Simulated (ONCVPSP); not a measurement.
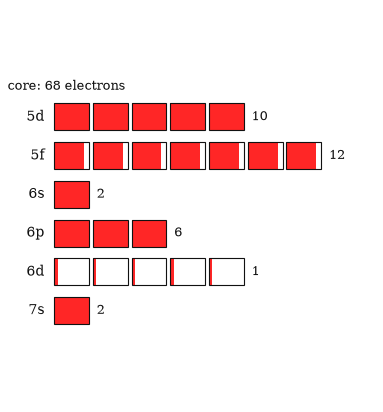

Figure 1. The valence shells of the reference configuration: a box for each of the 2l + 1 orbitals, shaded by the share of the shell that is filled, with the electron count at the right.

# Md: pseudopotential generation (part 1 of 2)

System: mendelevium (Md, Z = 101), core [Xe] 4f14, reference valence 5d10 5f12 6s2 6p6 6d1 7s2, valence charge 33.
Method: ONCV potential, PW91, scalar-relativistic, made with ONCVPSP 4.0.1.

### Summary

- outcome: generated, with a ghost state
- cutoffs needed: 93 Ha and 122 Ha (the cutoffs at which the residual kinetic energy of the hardest occupied pseudo-wave falls to 1 and 0.1 mHa per electron)
- ghost test: GHOST(-) flagged for s at -359.0 eV, p at -44.8 eV; no localised positive-energy state flagged
- largest excitation error: -55 meV (all-electron minus pseudo) for 5d10 5f13 6s2 6p6 6d1 7s0, out of 4 test configurations
- rms error of d²Exc/dni dnj: 2.67 mHa without and 1.53 mHa with the model core
- range over which the phases arctan(r R′/R) at the test radius agree within 0.05 rad (a looser test near the poles than one of phase shifts): s: over the whole range computed; d: over the whole range computed; f: over the whole range computed; p: not judged, the stored energies step over a narrow level
- hardware: 1 CPU thread, shared host
- wall time: 11 s

### Remarks

The potential has a bound ghost state, so it can't be used as it stands.

### Input
```
# ATOM AND REFERENCE CONFIGURATION
# atsym  z   nc   nv     iexc    psfile
  Md 101.00   12    6  -109134      upf
#
#   n    l    f
    1    0    2.00
    2    0    2.00
    2    1    6.00
    3    0    2.00
    3    1    6.00
    3    2   10.00
    4    0    2.00
    4    1    6.00
    4    2   10.00
    4    3   14.00
    5    0    2.00
    5    1    6.00
    5    2   10.00
    5    3   12.00
    6    0    2.00
    6    1    6.00
    6    2    1.00
    7    0    2.00
#
# PSEUDOPOTENTIAL AND OPTIMIZATION
# lmax
    3
#
#   l,   rc,      ep,       ncon, nbas, qcut
    0    2.05    0.00    5    9    7.60
    1    1.50    0.00    4    9    4.90
    2    1.20    0.00    4    9   13.60
    3    1.35    0.00    4    8   13.50
#
# LOCAL POTENTIAL
# lloc, lpopt,  rc(5),   dvloc0
    4    4    0.85    0.00
#
# VANDERBILT-KLEINMAN-BYLANDER PROJECTORs
# l, nproj, debl
    0    2    1.50
    1    2    1.20
    2    2    1.10
    3    3    0.60
#
# MODEL CORE CHARGE
# icmod, fcfact, rcfact
    3    4.50    1.20
#
# LOG DERIVATIVE ANALYSIS
# epsh1, epsh2, depsh
   -7.00    5.00    0.04
#
# OUTPUT GRID
# rlmax, drl
    6.00    0.01
#
# TEST CONFIGURATIONS
# ncnf
    4
# nvcnf
#   n    l    f
    6
    5    2   10.00
    5    3   13.00
    6    0    2.00
    6    1    6.00
    6    2    0.00
    7    0    2.00
#
    6
    5    2   10.00
    5    3   13.00
    6    0    2.00
    6    1    6.00
    6    2    0.00
    7    0    1.00
#
    6
    5    2   10.00
    5    3   13.00
    6    0    2.00
    6    1    6.00
    6    2    0.00
    7    0    0.00
#
    6
    5    2   10.00
    5    3   13.00
    6    0    2.00
    6    1    6.00
    6    2    1.00
    7    0    0.00
#
```

Launched with:
```bash
oncvpsp.x < Md.dat > Md.out
```

### The program's output (extracts)
```
ONCVPSP  (Optimized Norm-Conservinng Vanderbilt PSeudopotential)
scalar-relativistic version 4.0.1

#   n    l    f        energy (Ha)
    1    0    2.00    -5.3914290E+03
    2    0    2.00    -1.0461974E+03
    2    1    6.00    -8.3431583E+02
    3    0    2.00    -2.7182973E+02
    3    1    6.00    -2.1433219E+02
    3    2   10.00    -1.7207527E+02
    4    0    2.00    -7.2964419E+01
    4    1    6.00    -5.4292797E+01
    4    2   10.00    -3.8190581E+01
    4    3   14.00    -2.2011306E+01
    5    0    2.00    -1.6967900E+01
    5    1    6.00    -1.0966545E+01
    5    2   10.00    -5.4208064E+00
    5    3   12.00    -3.8364717E-01
    6    0    2.00    -2.4455812E+00
    6    1    6.00    -1.0575271E+00
    6    2    1.00    -5.7034805E-02
    7    0    2.00    -1.8468537E-01

Reference configufation results
  iterations    36
  all-electron total energy (Ha)   -3.56563428D+04

Begin loop to  construct optimized pseudo wave functions
and semi-local pseudopoentials for all angular momenta

Calculating optimized projector #   1

 for l=   0

    Fraction of norm inside rc  0.970268
    Optimizing pswf for qcut=   7.60 a_B^-1,  ecut=  28.89 Ha
    Residual kinetic energy error=  3.01D-07 Ha

    Energy error per electron        Cutoff
         Ha          eV             Ha
         0.01000     0.27211       15.43
         0.00100     0.02721       19.53
         0.00010     0.00272       22.70
         0.00001     0.00027       25.37

Calculating optimized projector #   2

 for l=   0

    Fraction of norm inside rc  0.079205
    Optimizing pswf for qcut=   7.60 a_B^-1,  ecut=  28.89 Ha
    Residual kinetic energy error=  1.25D-07 Ha

    Energy error per electron        Cutoff
         Ha          eV             Ha
         0.01000     0.27211       12.14
         0.00100     0.02721       17.23
         0.00010     0.00272       21.20
         0.00001     0.00027       24.44

   Wellstate for l =  1  n =  7
     eigenvalue =   0.1425
     asymptotic potential =   0.6425
     half-point radius =  5.3741

Calculating optimized projector #   1

 for l=   1

    Fraction of norm inside rc  0.501396
    Optimizing pswf for qcut=   4.91 a_B^-1,  ecut=  12.06 Ha
    Residual kinetic energy error=  1.18D-02 Ha

    Energy error per electron        Cutoff
         Ha          eV             Ha
         0.01000     0.27211       12.74
         0.00100     0.02721       92.63
         0.00010     0.00272      121.59
         0.00001     0.00027      155.97

Calculating optimized projector #   2

 for l=   1

    Fraction of norm inside rc  0.062562
    Optimizing pswf for qcut=   4.91 a_B^-1,  ecut=  12.06 Ha
    Residual kinetic energy error=  2.81D-03 Ha

    Energy error per electron        Cutoff
         Ha          eV             Ha
         0.01000     0.27211        5.31
         0.00100     0.02721       16.69
         0.00010     0.00272       99.23
         0.00001     0.00027      156.27

Calculating optimized projector #   1

 for l=   2

    Fraction of norm inside rc  0.956507
    Optimizing pswf for qcut=  13.61 a_B^-1,  ecut=  92.68 Ha
    Residual kinetic energy error=  1.57D-07 Ha

    Energy error per electron        Cutoff
         Ha          eV             Ha
         0.01000     0.27211       54.28
         0.00100     0.02721       65.12
         0.00010     0.00272       74.09
         0.00001     0.00027       81.45

Calculating optimized projector #   2

 for l=   2

    Fraction of norm inside rc  0.028848
    Optimizing pswf for qcut=  13.61 a_B^-1,  ecut=  92.68 Ha
    Residual kinetic energy error=  1.34D-08 Ha

    Energy error per electron        Cutoff
         Ha          eV             Ha
         0.01000     0.27211       40.14
         0.00100     0.02721       53.38
         0.00010     0.00272       64.47
         0.00001     0.00027       73.69

   Wellstate for l =  3  n =  6
     eigenvalue =   0.2164
     asymptotic potential =   0.7164
     half-point radius = 11.5454

   Wellstate for l =  3  n =  7
     eigenvalue =   0.8164
     asymptotic potential =   1.3164
     half-point radius =  7.0802

Calculating optimized projector #   1

 for l=   3

    Fraction of norm inside rc  0.793211
    Optimizing pswf for qcut=  13.50 a_B^-1,  ecut=  91.13 Ha
    Residual kinetic energy error=  4.21D-07 Ha

    Energy error per electron        Cutoff
         Ha          eV             Ha
         0.01000     0.27211       58.46
         0.00100     0.02721       68.69
         0.00010     0.00272       76.95
         0.00001     0.00027       83.17

Calculating optimized projector #   2

 for l=   3

    Fraction of norm inside rc  0.003917
    Optimizing pswf for qcut=  13.50 a_B^-1,  ecut=  91.13 Ha
    Residual kinetic energy error=  3.79D-09 Ha

    Energy error per electron        Cutoff
         Ha          eV             Ha
         0.01000     0.27211       25.87
         0.00100     0.02721       43.73
         0.00010     0.00272       57.27
         0.00001     0.00027       68.12

Calculating optimized projector #   3

 for l=   3

    Fraction of norm inside rc  0.021989
    Optimizing pswf for qcut=  13.50 a_B^-1,  ecut=  91.13 Ha
    Residual kinetic energy error=  4.71D-08 Ha

    Energy error per electron        Cutoff
         Ha          eV             Ha
         0.01000     0.27211       42.24
         0.00100     0.02721       56.41
         0.00010     0.00272       67.78
         0.00001     0.00027       76.92

Construct Vanderbilt / Kleinmman-Bylander projectors

B matrix Hermiticity error, ll=   0
   1   2    2.9460E-04

  Orthonormal projector coefficients  1.8839E+01  1.5357E+00

B matrix Hermiticity error, ll=   1
   1   2    1.3493E-04

  Orthonormal projector coefficients  1.9600E+01  5.6058E+00

B matrix Hermiticity error, ll=   2
   1   2    1.1263E-03

  Orthonormal projector coefficients  4.9844E+00  1.2898E+00

B matrix Hermiticity error, ll=   3
   1   2    2.8843E-05
   1   3   -1.4791E-04
   2   3    5.8145E-06

  Orthonormal projector coefficients -2.5648E+00 -1.5261E+00  1.9758E-01

Model core correction analysis
  based on d2Exc/dn_idn_j

d2excae - all-electron derivatives

   -2.544371D-02   -1.673914D-02   -8.180043D-03   -3.914607D-03
   -6.671545D-04   -6.008073D-04
   -1.673917D-02   -1.605112D-02   -1.445207D-02   -1.020254D-02
   -2.752221D-03   -1.525330D-03
   -8.179988D-03   -1.445197D-02   -2.143417D-02   -1.677866D-02
   -3.629798D-03   -1.280516D-03
   -3.914580D-03   -1.020241D-02   -1.677860D-02   -1.951922D-02
   -8.103907D-03   -3.512142D-03
   -6.671546D-04   -2.752135D-03   -3.629755D-03   -8.103796D-03
   -1.625889D-02   -1.833201D-02
   -6.008090D-04   -1.525158D-03   -1.280409D-03   -3.511589D-03
   -1.832814D-02   -2.448078D-02

d2excps - pseudofunction derivatives with no core correction

   -3.762456D-02   -2.146867D-02   -1.212446D-02   -5.145813D-03
   -1.122541D-03   -9.462565D-04
   -2.146881D-02   -1.934430D-02   -1.697993D-02   -1.154040D-02
   -2.864574D-03   -1.724895D-03
   -1.212448D-02   -1.697985D-02   -2.065472D-02   -1.673781D-02
   -3.648032D-03   -1.249669D-03
   -5.145812D-03   -1.154027D-02   -1.673774D-02   -1.944226D-02
   -8.077461D-03   -3.530491D-03
   -1.122560D-03   -2.864489D-03   -3.647988D-03   -8.077352D-03
   -1.628086D-02   -1.833872D-02
   -9.462647D-04   -1.724726D-03   -1.249562D-03   -3.529938D-03
   -1.833485D-02   -2.447853D-02

rms 2nd derivative error    2.665863E-03

rmatch, rhocmatch    0.5833   78.5441

Teter function model core charge with specified parameters

d2excps - pseudofunction derivatives with core correction

   -3.021970D-02   -1.942597D-02   -1.151078D-02   -4.945793D-03
   -8.203134D-04   -8.856841D-04
   -1.942604D-02   -1.867477D-02   -1.681522D-02   -1.149430D-02
   -2.788140D-03   -1.706888D-03
   -1.151078D-02   -1.681515D-02   -2.062589D-02   -1.673099D-02
   -3.622644D-03   -1.246190D-03
   -4.945786D-03   -1.149418D-02   -1.673092D-02   -1.944044D-02
   -8.068563D-03   -3.529681D-03
   -8.203181D-04   -2.788055D-03   -3.622600D-03   -8.068454D-03
   -1.626800D-02   -1.833634D-02
   -8.856905D-04   -1.706719D-03   -1.246082D-03   -3.529128D-03
   -1.833247D-02   -2.447810D-02

rms 2nd derivative error    1.526623E-03

Pseudoatom total energy -481.553186

Diagnostic tests using Vanderbilt-Kleinman-Bylander pseudopotentials
  1 or more projectors used as specified by nproj input data

   l    rcore       rmatch      e in        delta e   norm test  slope test

   0   2.0610139   2.1235908  -2.4455812   0.0000041   1.0002197   1.0002070
   0   2.0610139   2.1235908  -0.1846854   0.0000021   1.0000323   1.0000244

   1   1.5010251   1.5465995  -1.0575271   0.0000022   1.0002090   1.0002738
   1   1.5010251   1.5465995   0.1424729   0.0000141   1.0003065   1.0003065

   2   1.2029918   1.2395172  -5.4208064   0.0000701   1.0004855   1.0005107
   2   1.2029918   1.2395172  -0.0570348   0.0000344   1.0002987   1.0002339

   3   1.3558832   1.3970507  -0.3836472  -0.0000060   1.0003159   1.0003132
   3   1.3558832   1.3970507   0.2163528  -0.0000190   1.0004815   1.0004815
   3   1.3558832   1.3970507   0.8163528  -0.0000265   1.0005659   1.0005659

 Testing for bound ghosts
   n   l    E NL Schr. Eq   E Basis Diag.   E Cutoff

       0                      -13.191485     82.77  WARNING - GHOST(-)
   1   0       -2.445577       -2.445564     82.77
   2   0       -0.184683       -0.160662     82.77

       1                       -1.645794    174.98  WARNING - GHOST(-)
   2   1       -1.057525       -1.056479    174.98

   3   2       -5.420736       -5.420736    308.21
   4   2       -0.057000        0.137037    308.21

   4   3       -0.383653       -0.382342    268.72

 Testing for highly-localized positive-energy ghosts
       l    <radius>/rc     E Basis Diag.   E Cutoff

Test configuration 0

   n   l     f        eae           eps        diff
   1   0  2.0000-5391.42903659
   2   0  2.0000-1046.19735924
   2   1  6.0000 -834.31582635
   3   0  2.0000 -271.82973356
   3   1  6.0000 -214.33218515
   3   2 10.0000 -172.07527438
   4   0  2.0000  -72.96441920
   4   1  6.0000  -54.29279746
   4   2 10.0000  -38.19058054
   4   3 14.0000  -22.01130574
   5   0  2.0000  -16.96789990
   5   1  6.0000  -10.96654515
   5   2 10.0000   -5.42080642   -5.42073629    7.01D-05
   5   3 12.0000   -0.38364717   -0.38365321   -6.03D-06
   6   0  2.0000   -2.44558121   -2.44557714    4.07D-06
   6   1  6.0000   -1.05752711   -1.05752495    2.16D-06
   6   2  1.0000   -0.05703480   -0.05700036    3.44D-05
   7   0  2.0000   -0.18468537   -0.18468323    2.13D-06

    Total energies and differences
      AE_ref= -3.56563428D+04  AE_tst= -3.56563428D+04  dif=  0.00D+00
      PS_ref= -4.81553186D+02  PS_tst= -4.81553186D+02  dif= -1.07D-11
      PSP excitation error=  1.07D-11

Test configuration 1

   n   l     f        eae           eps        diff
   1   0  2.0000-5391.21455618
   2   0  2.0000-1045.97417035
   2   1  6.0000 -834.09293849
   3   0  2.0000 -271.59567000
   3   1  6.0000 -214.09802784
   3   2 10.0000 -171.84153502
   4   0  2.0000  -72.73148667
   4   1  6.0000  -54.06023446
   4   2 10.0000  -37.95801606
   4   3 14.0000  -21.77758022
   5   0  2.0000  -16.73747938
   5   1  6.0000  -10.74000433
   5   2 10.0000   -5.20192569   -5.20075533    1.17D-03
   5   3 13.0000   -0.19959861   -0.20001816   -4.20D-04
   6   0  2.0000   -2.28131450   -2.27997710    1.34D-03
   6   1  6.0000   -0.93032419   -0.93065231   -3.28D-04
   7   0  2.0000   -0.15186495   -0.15179002    7.49D-05

    Total energies and differences
      AE_ref= -3.56563428D+04  AE_tst= -3.56566015D+04  dif= -2.59D-01
      PS_ref= -4.81553186D+02  PS_tst= -4.81810133D+02  dif= -2.57D-01
      PSP excitation error= -1.71D-03

Test configuration 2
```

(Continued in part 2.)
